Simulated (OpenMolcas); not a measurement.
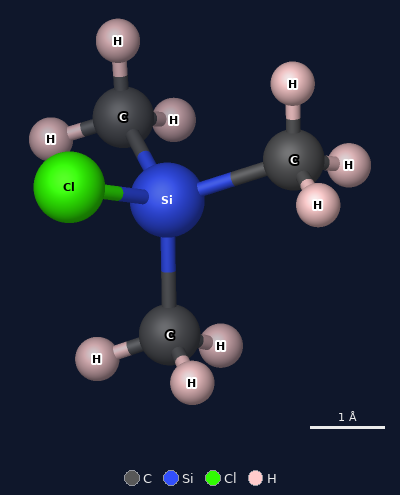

Figure 1. The structure as given in the input (ball-and-stick view, seen at a tilt). Bond lengths as drawn: Cl–Si 2.04 Å, C–H 1.09 Å and C–Si 1.90 to 1.91 Å.

# Single-point calculation of C$_{3}$H$_{9}$ClSi (part 1 of 2)

- system: C$_{3}$H$_{9}$ClSi
- method: HCTH407/ANO-L-MB, RKS (OpenMolcas 26.06)

The geometry comes from this level: GFN2-xTB.

Input file
```
&GATEWAY
  Coord
  14
  angstrom
  C       -1.708880       0.572690       0.221820
  Si       0.120760       0.339140      -0.255820
  C        1.228450       0.344040       1.294310
  C        0.356180      -1.267600      -1.251100
  Cl       0.676620       1.909920      -1.440900
  H       -1.860620       1.502450       0.763110
  H       -2.056510      -0.237050       0.855530
  H       -2.346530       0.599820      -0.657310
  H        1.124970       1.271420       1.850730
  H        2.277120       0.237840       1.031060
  H        0.973650      -0.471230       1.964250
  H        0.095770      -2.139930      -0.659690
  H        1.386550      -1.385610      -1.575280
  H       -0.267530      -1.275900      -2.140720
  Basis=ANO-L-MB
  Group=NoSym

&SEWARD

&SCF
  KSDFT=GGA_XC_HCTH_407
  PrOrbitals=1 1
```

Run on 1 thread of Arm Neoverse V1, 24 GiB of memory available, shared host.

Launched with:
```bash
export MOLCAS_MEM=1860
pymolcas job.inp > job.log
```

Log
```
--- Start Module: gateway ---

                                              &GATEWAY

                       available to each process: 1.9 GB of memory, 1 thread

++    Symmetry information:
      ---------------------

                    Character Table for C1

                             E
                    a        1  x, y, xy, Rz, z, xz, Ry, yz, Rx, I
--

++    Basis set information:
      ----------------------

      Basis set label: C.ANO-L...2S1P.

      Electronic valence basis set:
      ------------------
      Associated Effective Charge   6.000000 au
      Associated Actual Charge      6.000000 au
      Nuclear Model: Point charge

      Shell  nPrim  nBasis  Cartesian Spherical Contaminant
         s      14       2        X
         p       9       1        X

      Basis set label: SI.ANO-L...3S2P.

      Electronic valence basis set:
      ------------------
      Associated Effective Charge  14.000000 au
      Associated Actual Charge     14.000000 au
      Nuclear Model: Point charge

      Shell  nPrim  nBasis  Cartesian Spherical Contaminant
         s      17       3        X
         p      12       2        X

      Basis set label: C.ANO-L...2S1P.

      Electronic valence basis set:
      ------------------
      Associated Effective Charge   6.000000 au
      Associated Actual Charge      6.000000 au
      Nuclear Model: Point charge

      Shell  nPrim  nBasis  Cartesian Spherical Contaminant
         s      14       2        X
         p       9       1        X

      Basis set label: CL.ANO-L...3S2P.

      Electronic valence basis set:
      ------------------
      Associated Effective Charge  17.000000 au
      Associated Actual Charge     17.000000 au
      Nuclear Model: Point charge

      Shell  nPrim  nBasis  Cartesian Spherical Contaminant
         s      17       3        X
         p      12       2        X

      Basis set label: H.ANO-L...1S.

      Electronic valence basis set:
      ------------------
      Associated Effective Charge   1.000000 au
      Associated Actual Charge      1.000000 au
      Nuclear Model: Point charge

      Shell  nPrim  nBasis  Cartesian Spherical Contaminant
         s       8       1        X
--

++    Molecular structure info:
      -------------------------

                    ************************************************
                    **** Cartesian Coordinates / bohr, angstrom ****
                    ************************************************

     Center  Label                x              y              z                     x              y              z
        1      C1              -3.229315       1.082227       0.419179             -1.708880       0.572690       0.221820
        2      SI2              0.228203       0.640882      -0.483430              0.120760       0.339140      -0.255820
        3      C3               2.321434       0.650141       2.445891              1.228450       0.344040       1.294310
        4      C4               0.673083      -2.395417      -2.364236              0.356180      -1.267600      -1.251100
        5      CL5              1.278626       3.609226      -2.722906              0.676620       1.909920      -1.440900
        6      H6              -3.516062       2.839219       1.442069             -1.860620       1.502450       0.763110
        7      H7              -3.886241      -0.447960       1.616717             -2.056510      -0.237050       0.855530
        8      H8              -4.434299       1.133496      -1.242136             -2.346530       0.599820      -0.657310
        9      H9               2.125885       2.402636       3.497373              1.124970       1.271420       1.850730
       10      H10              4.303133       0.449452       1.948421              2.277120       0.237840       1.031060
       11      H11              1.839932      -0.890496       3.711895              0.973650      -0.471230       1.964250
       12      H12              0.180979      -4.043882      -1.246633              0.095770      -2.139930      -0.659690
       13      H13              2.620200      -2.618423      -2.976848              1.386550      -1.385610      -1.575280
       14      H14             -0.505558      -2.411102      -4.045375             -0.267530      -1.275900      -2.140720

                    ***************************************
                    *    InterNuclear Distances / bohr    *
                    ***************************************

               1 C1            2 SI2           3 C3            4 C4            5 CL5           6 H6
    1 C1       0.000000
    2 SI2      3.600545        0.000000
    3 C3       5.924954        3.600364        0.000000
    4 C4       5.922003        3.599230        5.927041        0.000000
    5 CL5      6.048137        3.863898        6.046495        6.045747        0.000000
    6 H6       2.053180        4.749711        6.314751        7.709624        6.397575        0.000000
    7 H7       2.051127        4.746034        6.358347        6.358303        7.872035        3.312564
    8 H8       2.052945        4.749445        7.712011        6.308540        6.399956        3.310228
    9 H9       6.316401        4.748870        2.053068        7.713002        6.392619        6.020502
   10 H10      7.712118        4.749273        2.053018        6.314235        6.399461        8.191898
   11 H11      6.358528        4.748003        2.051383        6.367550        7.872053        6.910105
   12 H12      6.378247        4.746759        6.344300        2.051497        7.871103        8.262827
   13 H13      7.710035        4.749932        6.338681        2.053361        6.375572        9.325578
   14 H14      6.289232        4.747679        7.713600        2.053209        6.416898        8.169519

               7 H7            8 H8            9 H9           10 H10          11 H11          12 H12
    7 H7       0.000000
    8 H8       3.312765        0.000000
    9 H9       6.914363        8.192050        0.000000
   10 H10      8.245072        9.326859        3.309771        0.000000
   11 H11      6.113482        8.246510        3.312477        3.312501        0.000000
   12 H12      6.137728        6.935852        8.236859        6.884082        6.105978        0.000000
   13 H13      8.255030        8.176312        8.207979        6.041722        6.952253        3.312910
   14 H14      6.880569        5.988098        9.326821        8.199504        8.245532        3.312138

              13 H13          14 H14
   13 H13      0.000000
   14 H14      3.309848        0.000000

                    *******************************************
                    *    InterNuclear Distances / angstrom    *
                    *******************************************

               1 C1            2 SI2           3 C3            4 C4            5 CL5           6 H6
    1 C1       0.000000
    2 SI2      1.905326        0.000000
    3 C3       3.135351        1.905231        0.000000
    4 C4       3.133789        1.904631        3.136455        0.000000
    5 CL5      3.200536        2.044687        3.199667        3.199272        0.000000
    6 H6       1.086496        2.513439        3.341622        4.079757        3.385451        0.000000
    7 H7       1.085410        2.511493        3.364693        3.364669        4.165702        1.752933
    8 H8       1.086372        2.513298        4.081020        3.338336        3.386711        1.751697
    9 H9       3.342496        2.512994        1.086437        4.081545        3.382828        3.185913
   10 H10      4.081077        2.513207        1.086410        3.341349        3.386449        4.334966
   11 H11      3.364788        2.512535        1.085545        3.369562        4.165711        3.656670
   12 H12      3.375223        2.511876        3.357259        1.085605        4.165208        4.372500
   13 H13      4.079975        2.513556        3.354286        1.086592        3.373807        4.934883
   14 H14      3.328118        2.512364        4.081861        1.086511        3.395676        4.323123

               7 H7            8 H8            9 H9           10 H10          11 H11          12 H12
    7 H7       0.000000
    8 H8       1.753040        0.000000
    9 H9       3.658923        4.335046        0.000000
   10 H10      4.363104        4.935561        1.751455        0.000000
   11 H11      3.235115        4.363865        1.752887        1.752900        0.000000
   12 H12      3.247946        3.670295        4.358758        3.642899        3.231144        0.000000
   13 H13      4.368374        4.326718        4.343475        3.197141        3.678974        1.753116
   14 H14      3.641040        3.168765        4.935541        4.338991        4.363347        1.752708

              13 H13          14 H14
   13 H13      0.000000
   14 H14      1.751496        0.000000

                    **************************************
                    *    Valence Bond Angles / degree    *
                    **************************************
                          Atom centers                 Phi
                      6 H6       1 C1       7 H7       107.63
                      6 H6       1 C1       8 H8       107.45
                      7 H7       1 C1       8 H8       107.64
                      9 H9       3 C3      10 H10      107.43
                      9 H9       3 C3      11 H11      107.62
                     10 H10      3 C3      11 H11      107.62
                     12 H12      4 C4      13 H13      107.62
                     12 H12      4 C4      14 H14      107.59
                     13 H13      4 C4      14 H14      107.41
--

            Nuclear Potential Energy            298.08316951 au

--- Stop Module: gateway /rc=_RC_ALL_IS_WELL_ ---

--- Start Module: seward ---

                                              &SEWARD

                       available to each process: 1.9 GB of memory, 1 thread

               SEWARD will generate:
                  Multipole Moment integrals up to order  2
                  Kinetic Energy integrals
                  Nuclear Attraction integrals (point charge)
                  One-Electron Hamiltonian integrals
                  Velocity integrals
                  Orbital angular momentum around (  0.4351   1.2273  -0.9258 )
                  Velocity quadrupole around (  0.4351   1.2273  -0.9258 )
                  Two-Electron Repulsion integrals

                   Integrals are discarded if absolute value <: 1.00E-14
                   Integral cutoff threshold is set to       <: 1.00E-16

            Nuclear Potential Energy            298.08316951 au

      Basis set specifications :
      Symmetry species         a
      Basis functions           42

--- Stop Module: seward /rc=_RC_ALL_IS_WELL_ ---
--- Module seward spent 3 seconds ---

--- Start Module: scf ---

                                                &SCF

                       available to each process: 1.9 GB of memory, 1 thread

 ###############################################################################
 ###     Minimized-density-differences option turned off!                    ###
 ###############################################################################
++    Input section:
      --------------

      Header of the integral files:

      Cartesian coordinates in angstrom:
      -----------------------------------------------------
      No.  Label        X            Y            Z
      -----------------------------------------------------
       1   C1        -1.70888000   0.57269000   0.22182000
       2   SI2        0.12076000   0.33914000  -0.25582000
       3   C3         1.22845000   0.34404000   1.29431000
       4   C4         0.35618000  -1.26760000  -1.25110000
       5   CL5        0.67662000   1.90992000  -1.44090000
       6   H6        -1.86062000   1.50245000   0.76311000
       7   H7        -2.05651000  -0.23705000   0.85553000
       8   H8        -2.34653000   0.59982000  -0.65731000
       9   H9         1.12497000   1.27142000   1.85073000
      10   H10        2.27712000   0.23784000   1.03106000
      11   H11        0.97365000  -0.47123000   1.96425000
      12   H12        0.09577000  -2.13993000  -0.65969000
      13   H13        1.38655000  -1.38561000  -1.57528000
      14   H14       -0.26753000  -1.27590000  -2.14072000
      -----------------------------------------------------
      Nuclear repulsion energy =  298.08316951
--

++    Orbital specifications:
      -----------------------
```

Time and hardware: the OpenMolcas run behind this (14 atoms in its input) needed 8.7 s on one thread of Arm Neoverse V1. The machine was shared with other jobs, which can slow a run.
